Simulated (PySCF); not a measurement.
# C₆H₉FO₂S: what the fields show

```
atom    x (Å)    y (Å)    z (Å)
   C   3.2066  -1.1824   0.5994
   S   2.5165   0.4661   0.9036
   C   1.1378   0.3791  -0.2713
   C   0.1768   1.5673  -0.2145
   C  -0.8461   0.5185   0.2209
   F  -1.2955   0.6696   1.5100
   C  -2.0408   0.2408  -0.7128
   C  -3.0252  -0.7319  -0.1562
   O  -2.0890   0.7486  -1.8009
   O   0.1016  -0.5221   0.1340
   H   3.5720  -1.2394  -0.4224
   H   2.4312  -1.9210   0.7777
   H   4.0245  -1.3157   1.2990
   H   1.5297   0.1038  -1.2532
   H   0.4072   2.3023   0.5512
   H  -0.0534   2.0418  -1.1643
   H  -2.4938  -1.6316   0.1511
   H  -3.7870  -0.9686  -0.8933
   H  -3.4828  -0.3037   0.7347
```

Geometry: GFN2-xTB.

Theory: PBE0/pcSseg-1, SCF density, gas phase, non-relativistic (PySCF).

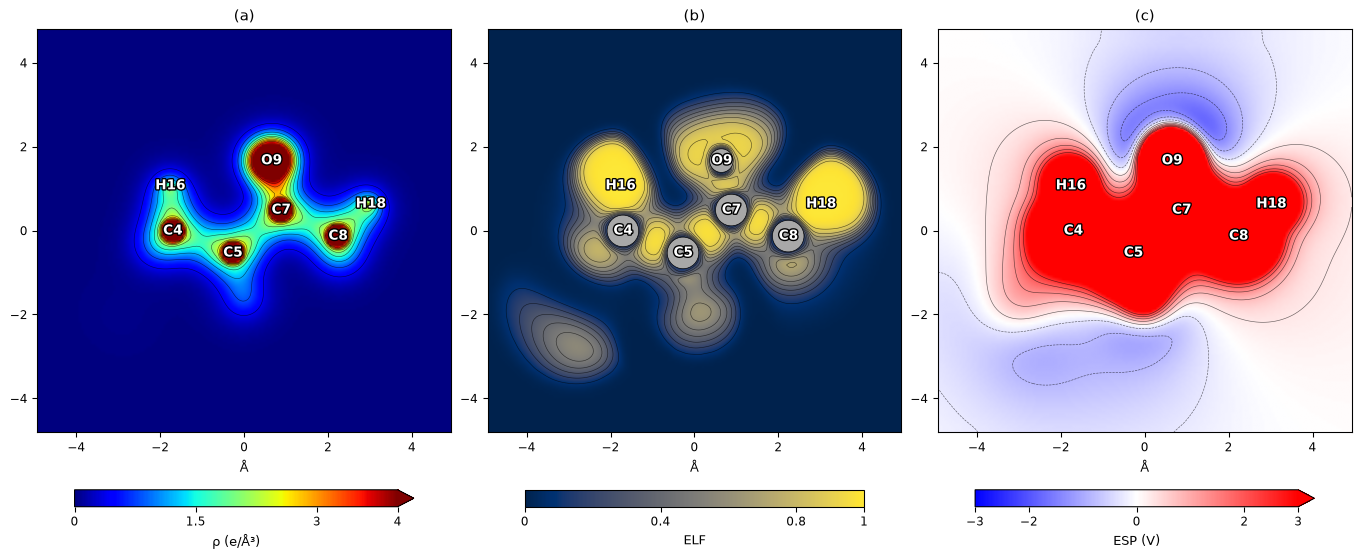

Figure 1. (a) total electron density; (b) electron localisation function; (c) electrostatic potential on the plane of atoms C8, C7 and O9. Grey discs cover the atomic cores in the ELF map.

### What does the map show?

- Atoms in the plane: C, O and H.
- C–O (1.20 Å): ρ is about 3.3 e/Å³ halfway; the ELF peaks at about 0.85 between the atoms (a short, multiple covalent bond).
- C–C (1.49 Å): ρ at the midpoint is about 1.8 e/Å³; the ELF peaks at about 0.95 between the atoms; a covalent bond.
- C–H (1.09 Å): ρ is about 2 e/Å³ halfway; the ELF climbs to about 1 towards the hydrogen, as it does in any bond to H; a covalent bond by its length.
- C–C (1.54 Å): ρ is about 1.7 e/Å³ halfway; the ELF peaks at about 1 between the atoms, as expected for localised, covalent bonding.
- The ELF also peaks beside O9, away from the bonds: lone-pair regions.
- In this plane, outside the dense part of the molecule, the potential is most negative (−1.8 V) near O9.

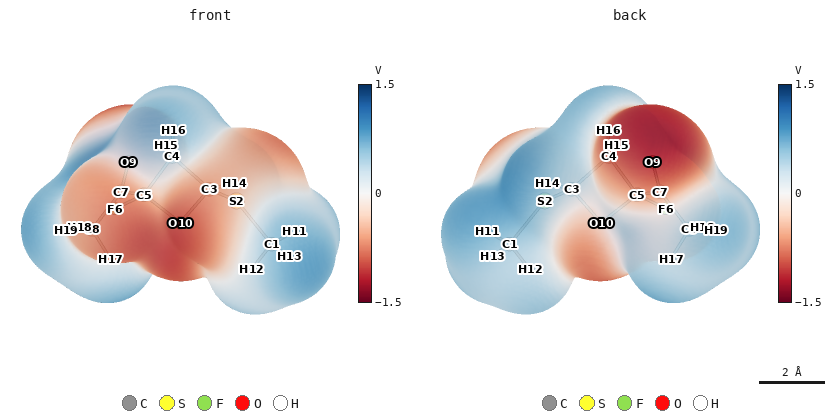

Figure 2. The molecular electrostatic potential painted on the density surface at 0.001 e/bohr³, seen from the front and from behind; the colour scale runs from red (negative) to blue (positive).

### Where is the surface potential most negative and most positive?

The most negative region (about −1.2 V) lies over O9, the most positive (about +0.9 V) over H11 and H14. O9 is a likely acceptor of a hydrogen bond.

The PBE0/pcSseg-1 NMR shielding run behind this (19 atoms in its input) needed 3.2 min of wall time on one thread of Intel Xeon at 2.5 GHz, with a peak memory of 1 GiB. The host was shared with other jobs.
